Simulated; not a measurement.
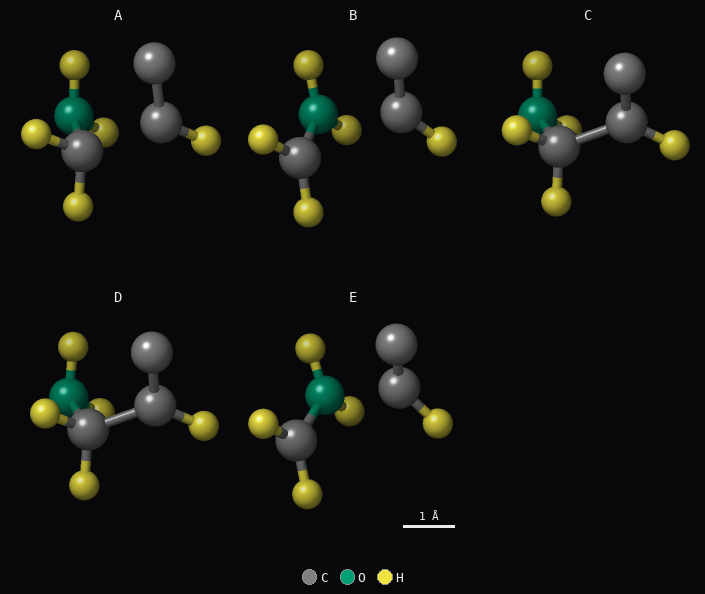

5 geometries from one relaxation of C3H5O (charge +1), in shuffled order. A ball-and-stick model, seen from a free direction.



The calculation used an electronic-structure code, RKS PBE-D4/def2-SVP. Settings: force threshold 0.03 eV/Å; at most 250 steps.

Put them in the order of the run, from the start to the converged end.

E, B, A, D, C. They are steps 0, 1, 3, 4, 9, at +660.0 kJ/mol, +361.5 kJ/mol, +86.5 kJ/mol, +10.8 kJ/mol relative to the last. A C atom moves most after the best rigid fit: 0.63 Å. By element the largest moves are C 0.63 Å, O 0.57 Å, H 0.48 Å. Near-neighbour distances that change, for instance: C–C 2.323 → 1.480 Å, C–O 1.933 → 2.541 Å, C–O 1.364 → 1.587 Å, C–C 1.143 → 1.328 Å. New bonds form: C–C (2.32 → 1.48 Å). Among the angles between lasting bonds that change: O–C–H 121.6° → 101.4°, O–C–H 121.2° → 101.1°, C–C–H 136.4° → 122.7°. Over 9 geometry steps the energy falls by 660.0 kJ/mol. The largest force component goes from 11 to 0.022 eV/Å.

The run behind this (9 atoms in its input) took 15 s of wall time on 2 threads of Arm Neoverse V1. Launch command: `dft run in.yaml --threads 2 --pin off --events-out ev --progress --plain --max-ram 4352MiB`. The host was shared, so the time is rough. The program was a development build.
